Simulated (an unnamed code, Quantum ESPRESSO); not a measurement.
# Tuning the work function of Rh(100), part 2 of 9

Which overlayers raise and which lower the work function of Rh(100), and does electronegativity predict it?

Quantum ESPRESSO 7.5; plane-wave DFT, PBEsol, GBRV ultrasoft pseudopotentials; geometry by the unnamed code with PAW datasets.

So far. Step 2 (Geometry from the unnamed code, clean face): The relaxation lowers the energy by 3 meV an atom. Held were the atoms numbered 1, 2 and 3; the forces quoted are those on the free ones.

### 3. Ground state, clean face

The effective screening medium with bc1 puts vacuum on both sides and removes the images along the normal. The slab must sit about z = 0, symmetry is kept, and the .esm1 file holds the planar potential.

Level of this step: plane-wave DFT, PBEsol, GBRV ultrasoft pseudopotentials (Quantum ESPRESSO 7.5).

The input, clean.esm.in:

```
&control
  prefix = 'clean.esm'
  outdir = './out'
  pseudo_dir = './pseudo'
  calculation = 'scf'
  tprnfor = .true.
/
&system
  ibrav = 0
  nat = 5
  ntyp = 1
  ecutwfc = 40
  ecutrho = 200
  occupations = 'smearing'
  smearing = 'mv'
  degauss = 0.02
  assume_isolated = 'esm'
  esm_bc = 'bc1'
/
&electrons
  conv_thr = 1e-07
  mixing_beta = 0.4
  electron_maxstep = 120
  mixing_mode = 'local-TF'
/
ATOMIC_SPECIES
  Rh  102.9055  rh_pbesol_v1.4.uspp.F.UPF
CELL_PARAMETERS angstrom
  2.68700576850000 0.00000000000000 0.00000000000000
  0.00000000000000 2.68700576850000 0.00000000000000
  0.00000000000000 0.00000000000000 23.60000000000000
ATOMIC_POSITIONS crystal
  Rh  0.000000000000 0.000000000000 -0.161046465831
  Rh  0.500000000000 0.500000000000 -0.080537991231
  Rh  0.000000000000 0.000000000000 -0.000029516631
  Rh  0.500000000000 0.500000000000 0.082715627312
  Rh  0.000000000000 0.000000000000 0.161046465831
K_POINTS automatic
  10 10 1 0 0 0
```

Launch:

```sh
> OMP_NUM_THREADS=1 mpirun -n 4 pw.x -nk 4 -in clean.esm.in > clean.esm.out
```

Output:

```text
Program PWSCF v.7.5 starts
[citation notice left out]

     Parallel version (MPI & OpenMP), running on       4 processor cores
     Number of MPI processes:                 4
     Threads/MPI process:                     1

     MPI processes distributed on     1 nodes
[...]
Current dimensions of program PWSCF are:
     Max number of different atomic species (ntypx) = 10
     Max number of k-points (npk) =  40000
     Max angular momentum in pseudopotentials (lmaxx) =  4
     Message from routine setup:
     using ibrav=0 with symmetry is DISCOURAGED, use correct ibrav instead

     K-points division:     npool     =       4
     Subspace diagonalization in iterative solution of the eigenvalue problem:
     a serial algorithm will be used

     G-vector sticks info
     --------------------
     sticks:   dense  smooth     PW     G-vecs:    dense   smooth      PW
     Sum         421     333    101                55013    39335    7187

     Using Slab Decomposition

     bravais-lattice index     =            0
     lattice parameter (alat)  =       5.0777  a.u.
     unit-cell volume          =    1149.8622 (a.u.)^3
     number of atoms/cell      =            5
     number of atomic types    =            1
     number of electrons       =        75.00
     number of Kohn-Sham states=           46
     kinetic-energy cutoff     =      40.0000  Ry
     charge density cutoff     =     200.0000  Ry
     scf convergence threshold =      1.0E-07
     mixing beta               =       0.4000
     number of iterations used =            8  local-TF  mixing
     Exchange-correlation= SLA  PW   PSX  PSC
                           (   1   4  10   8   0   0   0)

     Effective Screening Medium Method
     =================================
     Boundary Conditions: Vacuum-Slab-Vacuum
     total charge in unit cell        =   0.0000
     grid points for fit at edges     =        4

     celldm(1)=   5.077705  celldm(2)=   0.000000  celldm(3)=   0.000000
     celldm(4)=   0.000000  celldm(5)=   0.000000  celldm(6)=   0.000000

     crystal axes: (cart. coord. in units of alat)
               a(1) = (   1.000000   0.000000   0.000000 )
               a(2) = (   0.000000   1.000000   0.000000 )
               a(3) = (   0.000000   0.000000   8.783011 )

     reciprocal axes: (cart. coord. in units 2 pi/alat)
               b(1) = (  1.000000  0.000000  0.000000 )
               b(2) = (  0.000000  1.000000  0.000000 )
               b(3) = (  0.000000  0.000000  0.113856 )

     PseudoPot. # 1 for Rh read from file:
     ./pseudo/rh_pbesol_v1.4.uspp.F.UPF
     Pseudo is Ultrasoft + core correction, Zval = 15.0
     Generated by new atomic code, or converted to UPF format
     Using radial grid of  969 points,  7 beta functions with:
                l(1) =   0
                l(2) =   0
                l(3) =   1
                l(4) =   1
                l(5) =   2
                l(6) =   2
                l(7) =   2
     Q(r) pseudized with  8 coefficients,  rinner =    1.200   1.200   1.200
                                                       1.200   1.200

     atomic species   valence    mass     pseudopotential
     Rh               15.00   102.90550     Rh( 1.00)

      8 Sym. Ops. (no inversion) found

   Cartesian axes

     site n.     atom                  positions (alat units)
         1        Rh     tau(   1) = (   0.0000000   0.0000000  -1.4144728  )
         2        Rh     tau(   2) = (   0.5000000   0.5000000  -0.7073660  )
         3        Rh     tau(   3) = (   0.0000000   0.0000000  -0.0002592  )
         4        Rh     tau(   4) = (   0.5000000   0.5000000   0.7264922  )
         5        Rh     tau(   5) = (   0.0000000   0.0000000   1.4144728  )

     number of k points=    21  Marzari-Vanderbilt smearing, width (Ry)=  0.0200
                       cart. coord. in units 2pi/alat
        k(    1) = (   0.0000000   0.0000000   0.0000000), wk =   0.0200000
        k(    2) = (   0.0000000   0.1000000   0.0000000), wk =   0.0800000
        k(    3) = (   0.0000000   0.2000000   0.0000000), wk =   0.0800000
        k(    4) = (   0.0000000   0.3000000   0.0000000), wk =   0.0800000
        k(    5) = (   0.0000000   0.4000000   0.0000000), wk =   0.0800000
        k(    6) = (   0.0000000  -0.5000000   0.0000000), wk =   0.0400000
        k(    7) = (   0.1000000   0.1000000   0.0000000), wk =   0.0800000
        k(    8) = (   0.1000000   0.2000000   0.0000000), wk =   0.1600000
        k(    9) = (   0.1000000   0.3000000   0.0000000), wk =   0.1600000
        k(   10) = (   0.1000000   0.4000000   0.0000000), wk =   0.1600000
[...]
k(   21) = (  -0.5000000  -0.5000000   0.0000000), wk =   0.0200000

     Dense  grid:    55013 G-vectors     FFT dimensions: (  24,  24, 216)

     Smooth grid:    39335 G-vectors     FFT dimensions: (  24,  24, 180)

     Initial potential from superposition of free atoms

     starting charge      72.4996, renormalised to      75.0000

     negative rho (up, down):  2.764E-01 0.000E+00
     Starting wfcs are   60 randomized atomic wfcs

     Self-consistent Calculation

     iteration #  1     ecut=    40.00 Ry     beta= 0.40
     Davidson diagonalization with overlap
     ethr =  1.00E-02,  avg # of iterations =  2.0

     negative rho (up, down):  2.861E-01 0.000E+00

     total energy              =    -855.59971549 Ry
     estimated scf accuracy    <       2.97229108 Ry

     iteration #  2     ecut=    40.00 Ry     beta= 0.40
[...]
negative rho (up, down):  2.972E-01 0.000E+00

[...]
total energy              =    -855.49563100 Ry
     estimated scf accuracy    <       0.95709586 Ry

     iteration #  3     ecut=    40.00 Ry     beta= 0.40
[...]
negative rho (up, down):  3.075E-01 0.000E+00

[...]
total energy              =    -855.39490557 Ry
     estimated scf accuracy    <       0.38554078 Ry

     iteration #  4     ecut=    40.00 Ry     beta= 0.40
[...]
negative rho (up, down):  3.052E-01 0.000E+00

[...]
total energy              =    -855.56213008 Ry
     estimated scf accuracy    <       0.07683130 Ry

     iteration #  5     ecut=    40.00 Ry     beta= 0.40
[...]
c_bands:  1 eigenvalues not converged
[...]
negative rho (up, down):  2.980E-01 0.000E+00

[...]
total energy              =    -855.60119546 Ry
     estimated scf accuracy    <       0.00214846 Ry

     iteration # 10     ecut=    40.00 Ry     beta= 0.40
[...]
c_bands:  1 eigenvalues not converged
[...]
negative rho (up, down):  2.912E-01 0.000E+00

[...]
total energy              =    -855.60286234 Ry
     estimated scf accuracy    <       0.00053187 Ry

     iteration # 11     ecut=    40.00 Ry     beta= 0.40
[...]
c_bands:  1 eigenvalues not converged
     c_bands:  1 eigenvalues not converged
[...]
negative rho (up, down):  2.890E-01 0.000E+00

[...]
total energy              =    -855.60467866 Ry
     estimated scf accuracy    <       0.00584724 Ry

     iteration # 12     ecut=    40.00 Ry     beta= 0.40
[...]
negative rho (up, down):  2.863E-01 0.000E+00

[...]
total energy              =    -855.60343894 Ry
     estimated scf accuracy    <       0.00461770 Ry

     iteration # 13     ecut=    40.00 Ry     beta= 0.40
[...]
negative rho (up, down):  2.847E-01 0.000E+00

[...]
total energy              =    -855.60509828 Ry
     estimated scf accuracy    <       0.00014434 Ry

     iteration # 14     ecut=    40.00 Ry     beta= 0.40
[...]
c_bands:  1 eigenvalues not converged
     c_bands:  1 eigenvalues not converged
[...]
negative rho (up, down):  2.845E-01 0.000E+00

[...]
total energy              =    -855.60555420 Ry
     estimated scf accuracy    <       0.00003579 Ry

     iteration # 15     ecut=    40.00 Ry     beta= 0.40
[...]
c_bands:  1 eigenvalues not converged
     c_bands:  1 eigenvalues not converged
[...]
negative rho (up, down):  2.845E-01 0.000E+00

[...]
total energy              =    -855.60575598 Ry
     estimated scf accuracy    <       0.00004632 Ry

     iteration # 16     ecut=    40.00 Ry     beta= 0.40
[...]
c_bands:  1 eigenvalues not converged
[...]
negative rho (up, down):  2.846E-01 0.000E+00

[...]
total energy              =    -855.60581633 Ry
     estimated scf accuracy    <       0.00001146 Ry

     iteration # 17     ecut=    40.00 Ry     beta= 0.40
[...]
c_bands:  1 eigenvalues not converged
[...]
negative rho (up, down):  2.848E-01 0.000E+00

[...]
total energy              =    -855.60577596 Ry
     estimated scf accuracy    <       0.00000605 Ry

     iteration # 18     ecut=    40.00 Ry     beta= 0.40
[...]
c_bands:  1 eigenvalues not converged
[...]
negative rho (up, down):  2.847E-01 0.000E+00

[...]
total energy              =    -855.60569993 Ry
     estimated scf accuracy    <       0.00000642 Ry

     iteration # 19     ecut=    40.00 Ry     beta= 0.40
[...]
negative rho (up, down):  2.847E-01 0.000E+00

[...]
End of self-consistent calculation

          k = 0.0000 0.0000 0.0000 (  4913 PWs)   bands (ev):

   -52.1831 -51.9900 -51.7970 -51.7970 -51.7336 -51.7336 -51.7259 -51.6131
   -51.6131 -51.1855 -51.1743 -51.1743 -51.1363 -51.1148 -51.1148 -12.7904
   -11.6422 -11.2803 -10.9540 -10.5489 -10.4216 -10.3631  -9.5735  -8.7797
    -8.4154  -8.0201  -8.0201  -7.3074  -7.3074  -7.0350  -6.7309  -6.3556
    -6.1914  -6.1914  -6.0337  -5.7844  -5.7133  -5.1705  -5.0696  -5.0696
    -4.7003  -4.5933  -4.4271  -4.4271  -3.8964  -2.6535

          k = 0.0000 0.1000 0.0000 (  4881 PWs)   bands (ev):

   -52.1713 -52.0006 -51.8244 -51.8081 -51.7893 -51.7294 -51.6951 -51.6516
   -51.6134 -51.2107 -51.1806 -51.1722 -51.1519 -51.1319 -51.1123 -12.5380
   -11.4312 -11.1072 -10.7684 -10.4129 -10.2144 -10.1905  -9.4324  -8.7139
    -8.2872  -8.0797  -7.9603  -7.7482  -7.3527  -7.0412  -6.6381  -6.5278
    -6.4793  -6.3323  -6.1348  -5.6599  -5.6330  -5.5548  -5.4442  -4.8969
    -4.8554  -4.8143  -4.6879  -4.3807  -3.0672  -1.6510

          k = 0.0000 0.2000 0.0000 (  4870 PWs)   bands (ev):

   -52.1456 -52.0446 -51.9168 -51.8936 -51.7679 -51.7341 -51.7184 -51.6976
   -51.6159 -51.2999 -51.2434 -51.1735 -51.1669 -51.1252 -51.1060 -11.8772
   -11.0342 -10.7780 -10.2115 -10.1560 -10.0652  -9.5071  -8.7025  -8.5591
    -8.1083  -8.0385  -7.9735  -7.8207  -7.6630  -7.5113  -6.9498  -6.9477
    -6.6791  -6.5073  -6.1495  -6.1171  -5.9574  -5.7328  -5.5619  -5.1947
    -4.9765  -4.5591  -4.4731  -3.8813  -1.8354  -0.1753

          k = 0.0000 0.3000 0.0000 (  4886 PWs)   bands (ev):

   -52.1528 -52.1220 -52.0015 -51.9867 -51.7924 -51.7378 -51.7259 -51.7046
   -51.6226 -51.4018 -51.3504 -51.1682 -51.1603 -51.1188 -51.0981 -11.1609
   -10.9076 -10.5237 -10.0763  -9.9576  -9.3456  -8.8703  -8.4395  -8.2506
    -7.9354  -7.8555  -7.7992  -7.7604  -7.6130  -7.5093  -7.2597  -7.0502
    -7.0180  -6.9558  -6.2656  -6.0391  -5.7147  -5.4622  -5.3613  -4.9623
    -4.8675  -4.7303  -4.5591  -2.9009  -0.6818   1.1021

          k = 0.0000 0.4000 0.0000 (  4916 PWs)   bands (ev):

   -52.2167 -52.1910 -52.1032 -51.9798 -51.8195 -51.7606 -51.7076 -51.6924
   -51.6350 -51.4752 -51.4302 -51.1657 -51.1550 -51.1148 -51.0918 -11.0046
   -10.9784 -10.3490 -10.0680  -9.5362  -8.8235  -8.7101  -8.5507  -8.3218
    -8.0063  -7.9812  -7.9733  -7.8539  -7.4604  -7.4065  -7.3188  -7.1154
    -6.5815  -6.1062  -6.0610  -5.5731  -5.2251  -5.1359  -4.7320  -4.6911
    -4.6188  -4.4691  -4.0448  -2.2135  -0.4998   0.9596

          k = 0.0000-0.5000 0.0000 (  4938 PWs)   bands (ev):

   -52.2484 -52.2165 -52.1459 -51.9687 -51.8279 -51.7764 -51.6947 -51.6837
   -51.6451 -51.5013 -51.4583 -51.1650 -51.1530 -51.1135 -51.0894 -11.0509
   -11.0355 -10.2644 -10.1309  -9.1966  -8.7764  -8.6382  -8.5110  -8.3998
    -8.1943  -8.1087  -8.0670  -7.8457  -7.5458  -7.3530  -7.3174  -6.7426
    -6.7090  -5.9064  -5.7803  -5.3978  -5.0587  -4.8940  -4.8409  -4.6923
    -4.0153  -3.1177  -2.7667  -2.2942  -2.2840   0.5236

[...]
the Fermi energy is    -5.2338 ev

!    total energy              =    -855.60563733 Ry
     estimated scf accuracy    <       0.00000010 Ry
     smearing contrib. (-TS)   =       0.00223907 Ry
     internal energy E=F+TS    =    -855.60787640 Ry

     The total energy is F=E-TS. E is the sum of the following terms:
     one-electron contribution =   16148.81960057 Ry
     hartree contribution      =   -8079.20408164 Ry
     xc contribution           =    -148.59287116 Ry
     ewald contribution        =   -8776.63052416 Ry

     convergence has been achieved in  19 iterations

     negative rho (up, down):  2.847E-01 0.000E+00

     Forces acting on atoms (cartesian axes, Ry/au):

     atom    1 type  1   force =     0.00000000    0.00000000    0.03439198
     atom    2 type  1   force =     0.00000000    0.00000000   -0.02438875
     atom    3 type  1   force =     0.00000000    0.00000000    0.00895418
     atom    4 type  1   force =     0.00000000    0.00000000    0.00359691
     atom    5 type  1   force =     0.00000000    0.00000000   -0.02240435

     Total force =     0.048710     Total SCF correction =     0.001701

[...]
=------------------------------------------------------------------------------=
   JOB DONE.
=------------------------------------------------------------------------------=
[...]
```

Numbers from this step:

| Item | Value |
| --- | --- |
| free energy | -11641.1077 eV |
| Fermi energy | -5.234 eV |
| vacuum line at the lower end of the cell, over the Fermi level | 5.217 eV |
| vacuum line at the upper end of the cell, over the Fermi level | 5.250 eV |

The potential energy, planar mean oscillates, so the rows of the table below give means over windows of 1.86 Å about each position, cut where the curve ends. Its maxima inside the range that stand out by 2 % of the span (Å: eV): -2.8: -2.85, -1.0: -3.21, 1.0: -2.47, 2.8: -3.68. Its minima: -3.8: -15.6, -1.9: -15.9, 0.0: -15.9, 2.0: -16.0, 3.8: -15.6.

Electrostatic potential energy of an electron; zero at the Fermi level. The potential energy, planar mean by z; means over each step:

| z (Å) | potential energy, planar mean (eV) |
| --- | --- |
| -10.87 | 5.22 |
| -9.01 | 5.22 |
| -7.15 | 5.20 |
| -5.29 | 2.57 |
| -3.43 | -9.46 |
| -1.57 | -9.92 |
| 0.29 | -9.73 |
| 2.15 | -10.0 |
| 4.01 | -8.70 |
| 5.87 | 4.70 |
| 7.73 | 5.25 |
| 9.59 | 5.25 |
| 11.45 | 5.25 |

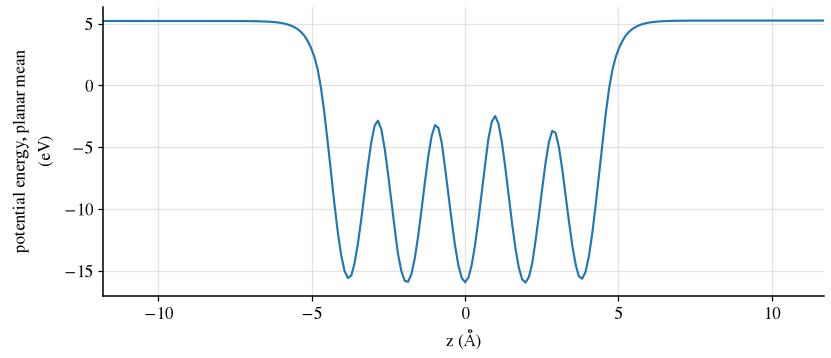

Potential energy, planar mean against z.

The vacuum levels are read from the outermost 0.7 Å of the cell on either side.

The run needed 19 iterations to bring the estimated error under 1e-07 Ry; the largest force on any atom, held or free, is 0.88 eV/Å.

Inside the slab this potential holds the local part of the pseudopotentials, which can be repulsive at the nuclei; only its value in the vacuum has a meaning of its own.

(Continued in part 3 of 9.)

[Logs are printed without paths, hosts, clocks, repeated set-up lines and the standing remarks that a program may print on its own settings, such as how far it seeks lower states.]

[Hosts, paths, dates, database ids (printed as entryN), source tags and the programs' standing remarks are cut or masked in the printed files.]

[Maps of the electrostatic potential energy from the unnamed code leave out the sawtooth potential of an applied field or a dipole correction, so their vacuum need not be flat; planar profiles and work functions include it.]
